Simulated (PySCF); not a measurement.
System: C3H12SSiTi ((Me)3Ti-S-SiH3).

```xyz
18

Ti    0.1829    0.1055    0.4725
C     1.0688   -1.5247   -0.3970
C     1.1755    0.4826    2.2130
C     0.5307    1.7437   -0.7063
S    -2.0536   -0.1471    0.9593
Si   -2.5652   -0.6589   -1.0506
H     1.2190   -1.3359   -1.4738
H     2.0517   -1.6718    0.0853
H     0.4606   -2.4351   -0.2648
H     2.1863    0.8645    1.9883
H     1.2522   -0.4528    2.7934
H     0.6155    1.2344    2.7946
H     0.3268    2.6484   -0.1077
H    -0.0873    1.7656   -1.6178
H     1.5987    1.7291   -0.9887
H    -1.3442   -0.5665   -1.9154
H    -3.0882   -2.0541   -1.1248
H    -3.5865    0.2898   -1.5818
```

Geometry: PBE0-D3(BJ)/def2-SVP.

The calculation used PBE0/def2-SVPD, SCF density, gas phase in PySCF 2.14.0.

### What will maps of the electron density and electron localisation function show?

C–Ti (2.04 Å): ρ at the midpoint is about 0.84 e/Å³; the ELF peaks at about 0.95 in the valence shell of C, 0.7 Å from its nucleus, and is about 0.60 at the midpoint.
Si–S (2.14 Å): the density is about 0.79 e/Å³ at the midpoint; the ELF peaks at about 0.90 between the atoms (a shared electron pair).
Ti–S (2.30 Å): ρ is about 0.58 e/Å³ halfway; the ELF peaks at about 0.85 in the valence shell of S, 0.9 Å from its nucleus, and is about 0.55 at the midpoint.
Ti–Si (3.23 Å): ρ is about 0.17 e/Å³ halfway; the ELF peaks at about 0.50 in the valence shell of Si, 1.1 Å from its nucleus, and is about 0.35 at the midpoint.

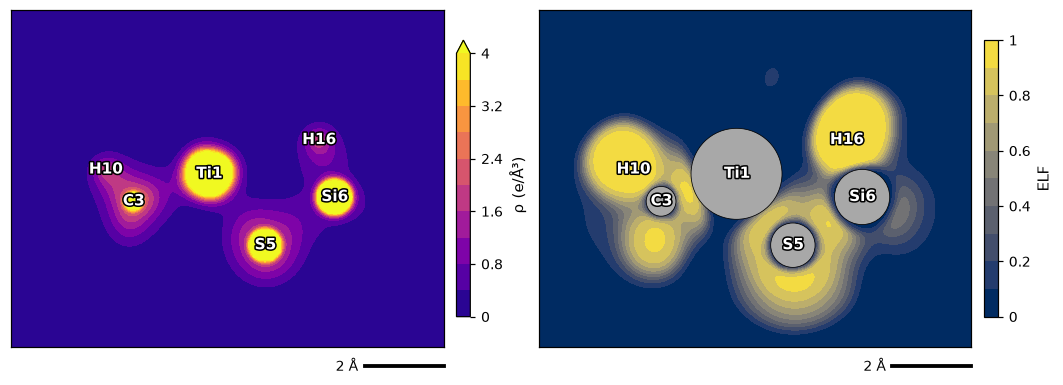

Computed electron density and electron localisation function on the plane of atoms S5, Ti1 and Si6, in this order. Grey discs cover the atomic cores in the ELF map. 

The TDDFT PBE0/def2-SVPD run behind this (18 atoms in its input) took 69 s on one thread of Arm Neoverse V1, with a peak memory of 1.1 GiB. The host was shared, so the time is rough.
